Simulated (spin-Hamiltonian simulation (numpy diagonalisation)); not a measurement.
# EPR of Cr⁵⁺ at 9.4 and 240 GHz

Powder spectra of Cr⁵⁺, simulated with one spin Hamiltonian at two microwave frequencies and drawn against g in place of the field. Parameters: spin S = 1/2; g⊥ = 1.9477 and g∥ = 1.9604; A⊥(⁵³Cr) = 43.3 MHz and A∥(⁵³Cr) = 108 MHz for the 9.5 % of Cr atoms that are ⁵³Cr. The lines are 3 mT wide (peak to peak).

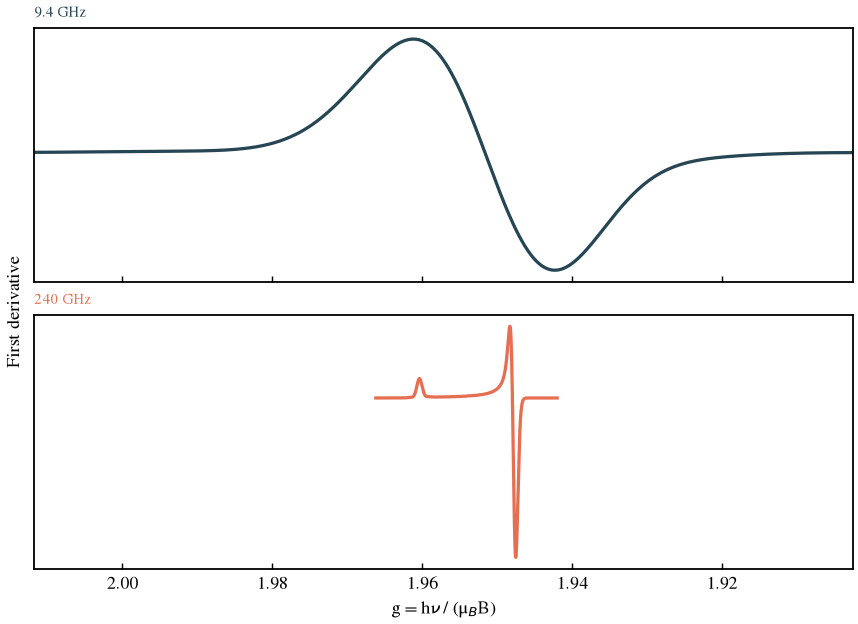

On this scale the two ends of the g tensor, 1.9604 and 1.9477, stay in place. In field they move apart in proportion to the frequency: 2.23 mT at 9.4 GHz and 57.0 mT at 240 GHz. Only 9.5 % of Cr atoms are ⁵³Cr, so the hyperfine coupling hardly shows. At 9.4 GHz the spread is no more than 0.7 line widths, so the g values can't be told apart; at 240 GHz they can.
